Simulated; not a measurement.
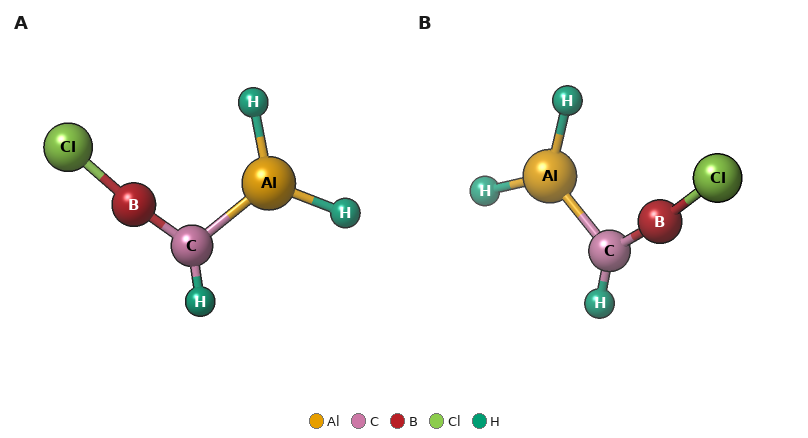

Depth is shown by fading: the farther an atom, the more it takes the colour of the background. The geometry was computed by an optimisation with PBE-D4/def2-SVP. No frequency run is at hand to confirm it as a minimum.

Q: How are A and B related: the same structure turned, mirror images, conformers, diastereomers or constitutional isomers?

A: They are the same structure, CH3AlBCl, seen from two directions. With point group Cs it is achiral, so its mirror image would be the same too.

The calculation behind this (7 atoms in its input) took 8 s of wall time on 2 threads of Arm Neoverse V2. The host was shared, and the program was a development build.
